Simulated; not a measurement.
# Infrared and Raman lines of LiBr

LiBr in the cubic space group F4̄3m; a = 5.808 Å. Zone-centre modes computed with PBEsol by linear response (a plane-wave cutoff of 420 eV and 8 × 8 × 8 k-points), at the computed lattice constants. Each line is drawn with a width of 8 cm⁻¹, chosen for the plot; the lines are those of transverse modes, and the longitudinal ones of polar modes lie higher.

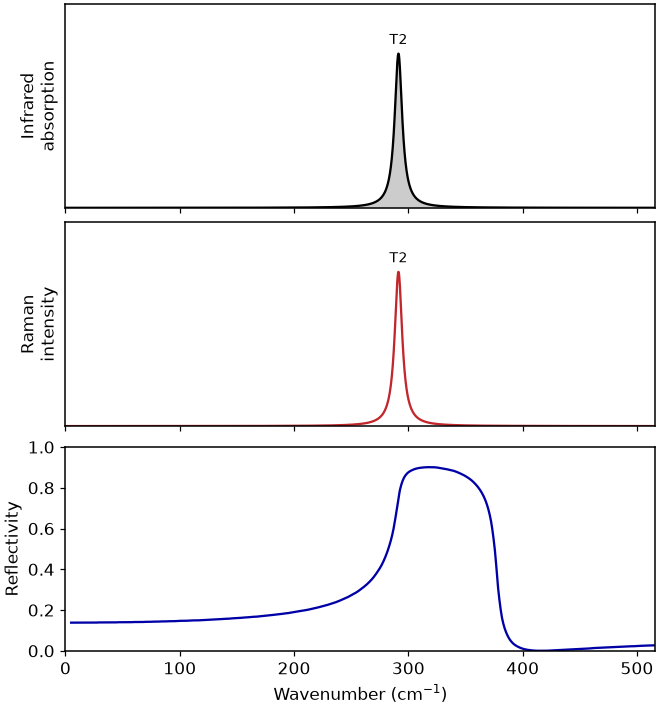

With two atoms in the primitive cell there are 3 optical modes. The two transverse ones lie at 291.4 cm⁻¹; the longitudinal one is lifted by its electric field. The crystal lacks a centre of inversion, which lets a mode appear in both spectra: 291 cm⁻¹. The vibrations raise the dielectric constant from 2.84 (electrons alone) to 4.76. By the Lyddane–Sachs–Teller relation the longitudinal partner of the single infrared mode then lies at 377 cm⁻¹. More than 80 % of the light is reflected from about 295 to 360 cm⁻¹: the reststrahlen band. The reflectivity treats each mode as an oscillator whose damping is assumed to be 2 % of its frequency.

This is a hypothetical crystal: its structure was drawn up for calculations, not measured.

Measured cost: 26 s on 4 threads of Arm Neoverse V2, shared host (DFPT phonons and Raman tensors, PBEsol, LiBr, 2 atoms, k-mesh 8×8×8, cutoff 420 eV).
